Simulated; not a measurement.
# Zr3TiC4: properties of a relaxed candidate

Aim: for this structure of Zr3TiC4, see whether it has a gap, which orbitals make up the states near it and how charge is shared, tighten the relaxation, test it by its phonons and repeat the electronic structure at other levels of theory.

Computed with an electronic-structure code (DFT PBE, scalar-relativistic, plane waves, PAW, unless a step names another level, unless a step's input says otherwise).

1 further run of the same task is left out (set aside as unsound or not needed). Runs told in other sessions of the task aren't counted.

### 1 Starting point

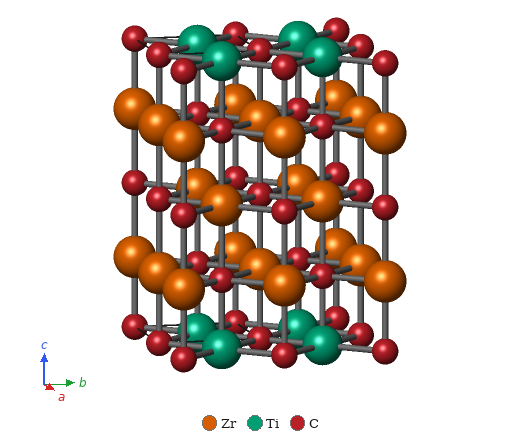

The starting structure, seen slightly off an axis (zirconium orange, titanium teal, carbon red). 2×2×1 cells are drawn. Atoms on the faces are drawn again on the opposite ones.

Structure file:

```xyz
8
Lattice="3.2796 0.0000 0.0000 0.0000 3.2796 0.0000 0.0000 0.0000 9.2330" Properties=species:S:1:pos:R:3 pbc="T T T"
Zr    0.0000    0.0000    2.2424
Zr    1.6398    1.6398    4.6165
Zr    0.0000    0.0000    6.9906
Ti    1.6398    1.6398    0.0000
C     0.0000    0.0000    0.0000
C     1.6398    1.6398    2.2192
C     0.0000    0.0000    4.6165
C     1.6398    1.6398    7.0138
```

It is the end of an earlier relaxation with the same method, from a generated guess; it needn't be the stable form of this composition. At a tolerance of 0.05 Å it has space group P4/mmm (No. 123); it has 12.41 Å³/atom, an uncorrected energy of -0.80 eV/atom over the elements.

### 2 Bands, states and charges

The input, input.yaml:

```yaml
crystal:
  lattice:
    - [3.2796323, 0.0, 0.0]
    - [0.0, 3.2796323, 0.0]
    - [0.0, 0.0, 9.2329798]
  atoms:
    - { symbol: Zr, position: [0.0, 0.0, 0.24287] }
    - { symbol: Zr, position: [0.5, 0.5, 0.5] }
    - { symbol: Zr, position: [0.0, 0.0, 0.75713] }
    - { symbol: Ti, position: [0.5, 0.5, 0.0] }
    - { symbol: C, position: [0.0, 0.0, 0.0] }
    - { symbol: C, position: [0.5, 0.5, 0.240359] }
    - { symbol: C, position: [0.0, 0.0, 0.5] }
    - { symbol: C, position: [0.5, 0.5, 0.759641] }
basis:
  ecutwfc: 420
kpoints:
  mp_grid: { grid: [12, 12, 4] }
  band_path:
    path:
      - [[0.0, 0.0, 0.0], [0.0, 0.5, 0.0], [0.5, 0.5, 0.0], [0.0, 0.0, 0.0], [0.0, 0.0, 0.5], [0.0, 0.5, 0.5], [0.5, 0.5, 0.5], [0.0, 0.0, 0.5]]
      - [[0.0, 0.5, 0.0], [0.0, 0.5, 0.5]]
      - [[0.5, 0.5, 0.0], [0.5, 0.5, 0.5]]
    npoints: 14
hamiltonian:
  xc: pbe
scf:
  occupations: { method: gaussian, width: 0.1 }
  n_extra_bands: 20
output:
  forces: true
  stress: true
  eigenvalues: true
  populations: true
  dos: { projected: true, de: 0.02, nscf_kmesh: { grid: [15, 15, 5] } }
  bader: true
```

Started as:

```sh
$ dft run input.yaml --threads 4 --pin off --max-ram 8192MiB --backend cpu --events-out ev --progress --plain --runs-dir out
```

Output, cut to the lines that bear on the results:

```text
Warning: RAYON_NUM_THREADS=4 ignored (pool sized by the plan → 4); use --threads N
scf.n_extra_bands = 20 over 32 filled bands (N_el = 64.0): the run solves 52 bands
[...]
Pseudopotentials: kind: paw
Pseudopotential: Zr, paw, valence charge 12, recommended cutoff 420 eV (normal), Zr.paw
Pseudopotential: Ti, paw, valence charge 12, recommended cutoff 420 eV (normal), Ti.paw
Pseudopotential: C, paw, valence charge 4, recommended cutoff 420 eV (normal), C.paw
Functional definition: PBE
[...]
Crystal: 8 atoms, lattice volume = 99.310 Å³
Basis set: ecut = 420 eV, 1959 PW (Γ), exchange–correlation on 48×48×128 points (8 copies of the dense FFT grid, shifted against one another)
[...]
        0.000000       0.000000       0.039480
  P = ⅓ Tr σ = 0.0035 GPa (0.035 kbar)
--- Band table (eV; the first three rows and the last of 84) ---
[...]
--- Löwdin populations: 8 sites ---
  site symbol       q [e]
     0     Zr     11.2679
     1     Zr     11.2480
     2     Zr     11.2679
     3     Ti     11.0628
     4      C      4.7741
     5      C      4.7383
     6      C      4.7219
     7      C      4.7383
  spilling = 0.002828 (of n_electrons = 64.000000)
--- Bader charges: 8 sites ---
  site symbol  charge [e]  shift [e]
     0     Zr      1.8965     0.0012
     1     Zr      1.8742     0.0012
     2     Zr      1.8965     0.0012
     3     Ti      1.6976     0.0006
     4      C     -1.7767     0.0007
     5      C     -1.8555     0.0012
     6      C     -1.8770     0.0012
     7      C     -1.8555     0.0012
  estimated error of the sums over rays = 8.7e-4 e
```

It took 31 s on 4 threads of Arm Neoverse V1, shared host; peak memory 0.77 GiB.

By site:

```csv
atom,Löwdin electrons,Bader charge (e),Bader volume (Å³)
Zr1,11.27,+1.90,11.5
Zr2,11.25,+1.87,11.8
Zr3,11.27,+1.90,11.5
Ti4,11.06,+1.70,9.0
C5,4.77,-1.78,14.1
C6,4.74,-1.86,13.8
C7,4.72,-1.88,13.9
C8,4.74,-1.86,13.8
```

The Löwdin counts miss 0.18 of the 64 electrons, which the atomic orbitals do not span, so they are no charges.

bands.tsv at the labelled points (eV, zero at the Fermi level; the bands nearest the Fermi level):

```
point  band 29  band 30  band 31  band 32  band 33  band 34  band 35  band 36
    Γ    -0.41    -0.41     0.05     0.05     0.95     0.96     0.96     1.05
    X    -2.67    -2.57    -2.34    -1.99     1.95     2.42     2.97     3.36
    M    -1.69    -1.69    -0.23     0.09     0.09     0.25     2.68     2.70
    Γ    -0.41    -0.41     0.05     0.05     0.95     0.96     0.96     1.05
    Z    -0.26    -0.26    -0.03    -0.03     0.09     0.09     0.40     0.45
    R    -2.73    -2.42    -2.34    -2.31     2.09     2.38     2.57     3.80
    A    -1.67    -1.60    -1.45    -1.35     1.15     1.15     1.26     1.26
    Z    -0.26    -0.26    -0.03    -0.03     0.09     0.09     0.40     0.45
    X    -2.67    -2.57    -2.34    -1.99     1.95     2.42     2.97     3.36
    R    -2.73    -2.42    -2.34    -2.31     2.09     2.38     2.57     3.80
    M    -1.69    -1.69    -0.23     0.09     0.09     0.25     2.68     2.70
    A    -1.67    -1.60    -1.45    -1.35     1.15     1.15     1.26     1.26
```

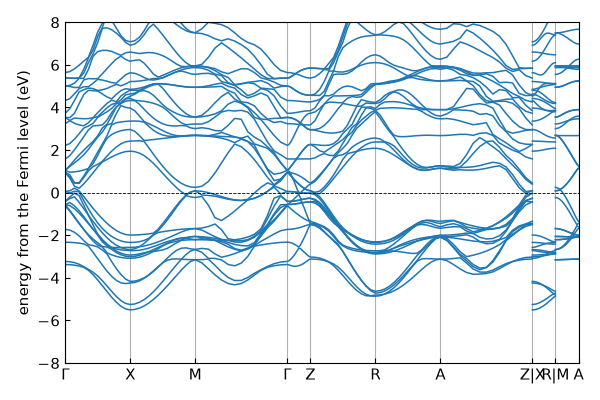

Bands along the path. Deeper bands lie below the window drawn.

States per cell in windows of 1 eV, from dos.tsv and pdos.tsv (zero at the Fermi level):

```csv
from,to,total,Zr 4d,Ti 3d,C 2p
-8,-7,0.00,0.00,0.00,0.00
-7,-6,0.00,0.00,0.00,0.00
-6,-5,0.20,0.06,0.01,0.09
-5,-4,2.33,0.69,0.14,1.14
-4,-3,4.07,1.05,0.24,2.25
-3,-2,10.61,3.31,1.09,5.71
-2,-1,5.11,1.64,0.75,2.55
-1,0,1.68,0.42,0.19,1.02
0,1,1.76,0.57,0.40,0.73
1,2,3.27,1.15,1.35,0.66
2,3,5.26,1.63,2.59,0.83
3,4,5.15,2.77,1.24,0.84
4,5,6.69,4.17,0.89,1.24
5,6,6.85,4.65,0.48,1.33
```

Below -8 eV lie 40 or so more states.

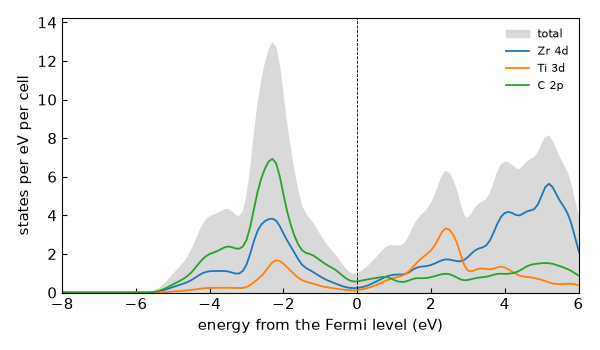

Total and projected density of states, smoothed over about 0.40 eV.

### 3 Changing settings: hubbard.sites [{species: Zr, l: d, u_eff: 1.0}], hubbard.double_counting fll, n_extra_bands 8

The input, input.yaml:

```yaml
crystal:
  lattice:
    - [3.2796323, 0.0, 0.0]
    - [0.0, 3.2796323, 0.0]
    - [0.0, 0.0, 9.2329798]
  atoms:
    - { symbol: Zr, position: [0.0, 0.0, 0.24287] }
    - { symbol: Zr, position: [0.5, 0.5, 0.5] }
    - { symbol: Zr, position: [0.0, 0.0, 0.75713] }
    - { symbol: Ti, position: [0.5, 0.5, 0.0] }
    - { symbol: C, position: [0.0, 0.0, 0.0] }
    - { symbol: C, position: [0.5, 0.5, 0.240359] }
    - { symbol: C, position: [0.0, 0.0, 0.5] }
    - { symbol: C, position: [0.5, 0.5, 0.759641] }
basis:
  ecutwfc: 420
kpoints:
  mp_grid: { grid: [12, 12, 4] }
hamiltonian:
  xc: pbe
  hubbard: { sites: [{ species: Zr, l: d, u_eff: 1.0 }], double_counting: fll }
scf:
  occupations: { method: gaussian, width: 0.1 }
  n_extra_bands: 8
output:
  forces: true
  eigenvalues: true
  stress: true
```

Started as:

```sh
$ dft run input.yaml --threads 4 --pin off --max-ram 8192MiB --backend cpu --events-out ev --progress --plain --runs-dir out
```

Output, cut to the lines that bear on the results:

```text
Warning: RAYON_NUM_THREADS=4 ignored (pool sized by the plan → 4); use --threads N
Zr: projections on atomic orbitals take those of the free atom [Ar 3d10] 4s2 4p6 4d2 5s2, of charge +0.00 (hamiltonian.pseudopotentials.projection_atoms); the dataset's partial waves leave at most 4.4e-6 of an orbital's norm unspanned inside its sphere
[...]
  atom   5  C     -0.00000000     0.00000000     0.00000000
  atom   6  C      0.00000000     0.00000000     0.01225472
  atom   7  C     -0.00000000     0.00000000     0.00000000
  atom   8  C      0.00000000     0.00000000    -0.01225472
[...]
--- Stress (GPa, compression-positive) ---
        1.053077       0.000000       0.000000
        0.000000       1.053077       0.000000
        0.000000       0.000000       1.098553
  P = ⅓ Tr σ = 1.0682 GPa (10.682 kbar)
--- Band table (eV; the first three rows and the last of 84) ---
[...]
Occupation matrices written to <dir>
```

Wall time 8.9 s (4 threads of Arm Neoverse V1, shared host); peak memory 0.89 GiB.

```csv
run,ending,energy change,pressure (GPa),gap (eV),force (eV/Å),cycles,time
step 2,converged,0,0.0,0.00,0.00,6,31 s
variant,converged,+377.4 meV/atom (Hubbard term changed: no physical gain or loss),1.1,0.00,0.03,10,8.9 s
```

Changing the Hubbard U, double counting of the Hubbard term and band count moves the energy by +377.4 meV/atom, and the pressure goes from 0.0 to 1.1 GPa and the largest force goes from 0.00 to 0.03 eV/Å. The U term adds an energy of its own, so the shift says nothing about which run is better.

(Continued in part 2 of 4.)
